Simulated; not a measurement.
SiC$_{3}$: single-point calculation

System: SiC$_{3}$ (4 atoms in the cell).
Method: DFT, b3pw, plane waves, PAW.

The structure was built on a prototype by a generator. The geometry comes from this level: r2SCAN.

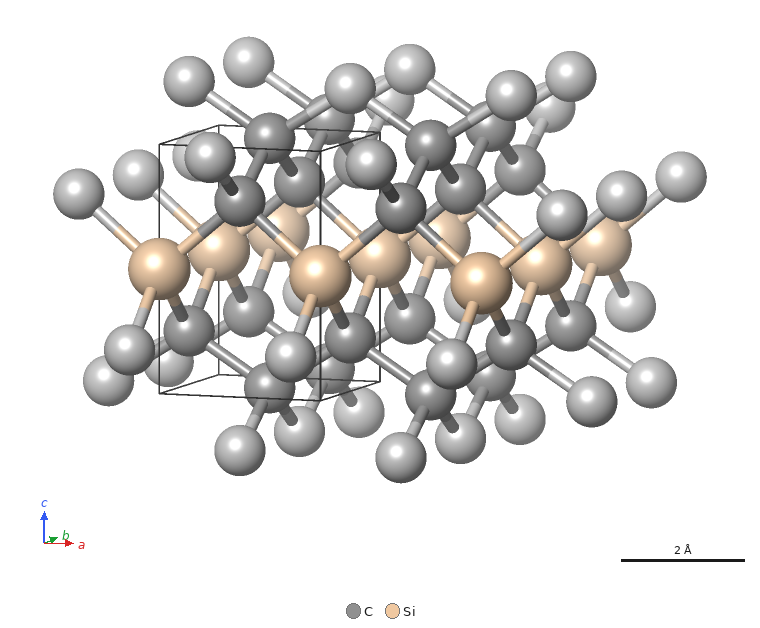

*The structure (ball-and-stick view of the cell of the calculation, repeated 2 × 2 × 1, seen slightly off an axis; neighbours outside the cell are drawn fainter).*

**The input**
```yaml
crystal:
  lattice:
    - [2.7964006874, 0.0, 0.0]
    - [0.0, 2.7964006874, 0.0]
    - [0.0, 0.0, 4.0900436006]
  atoms:
    - { symbol: C, position: [0.5, 0.0, 0.7862689761] }
    - { symbol: C, position: [0.5, 0.5, 0.0] }
    - { symbol: C, position: [0.0, 0.5, 0.2137310239] }
    - { symbol: Si, position: [0.0, 0.0, 0.5] }
kpoints:
  mp_grid: { grid: [6, 6, 4] }
hamiltonian:
  xc: b3pw
scf:
  occupations: { method: fixed }
  n_extra_bands: 5
output:
  forces: true
  stress: true
  eigenvalues: true
```

Launch command:
```bash
dft run input.yaml --threads 4 --pin off --max-ram 3686MiB --backend cpu --events-out ev --progress --plain --runs-dir out
```

**Output**
```
Error: YAML parse error: error: line 14 column 7: hamiltonian.xc: unknown variant `b3pw`, expected one of `lda`, `lda-pw`, `pw92`, `pbe`, `pbesol`, `rpbe`, `revpbe`, `blyp`, `pbe0`, `revpbe0`, `b3lyp`, `b3lyp5`, `hse06`, `wpbeh`, `hiss`, `lc_wpbe`, `cam_b3lyp`, `hf`, `r2scan`, `r2scanh`, `r2scan0`, `r2scan50`
  --> <input>:14:7
   |
12 |   mp_grid: { grid: [6, 6, 4] }
13 | hamiltonian:
14 |   xc: b3pw
   |       ^ hamiltonian.xc: unknown variant `b3pw`, expected one of `lda`, `lda-pw`, `pw92`, `pbe`, `pbesol`, `rpbe`, `revpbe`, `blyp`, `pbe0`, `revpbe0`, `b3lyp`, `b3lyp5`, `hse06`, `wpbeh`, `hiss`, `lc_wpbe`, `cam_b3lyp`, `hf`, `r2scan`, `r2scanh`, `r2scan0`, `r2scan50`
15 | scf:
16 |   occupations: { method: fixed }
   |
```

**What the run reported**

- outcome: refused by the program
- space group (tolerance 0.01 Å): P-4m2 (115)
- hardware: 4 CPU threads, shared host

Some settings of this run were drawn to be unusual or wrong. The program refused the input: “YAML parse error: error: line 14 column 7: hamiltonian.xc: unknown variant `b3pw`, expected one of `lda`, `lda-pw`, `pw92`, `pbe`, `pbesol`, `rpbe`, `revpbe`, `blyp`, `pbe0`, `revpbe0`, `b3lyp`, `b3lyp5`, `hse06`, `wpbeh`, `hiss`, `lc_wpbe`, `cam_b3lyp`, `hf`, `r2scan`, `r2scanh`, `r2scan0`, `r2scan50` --> …”

The run behind this (4 atoms in its input) lasted 0.01 s of wall time on 4 threads (processor not recorded). The program was a development build.
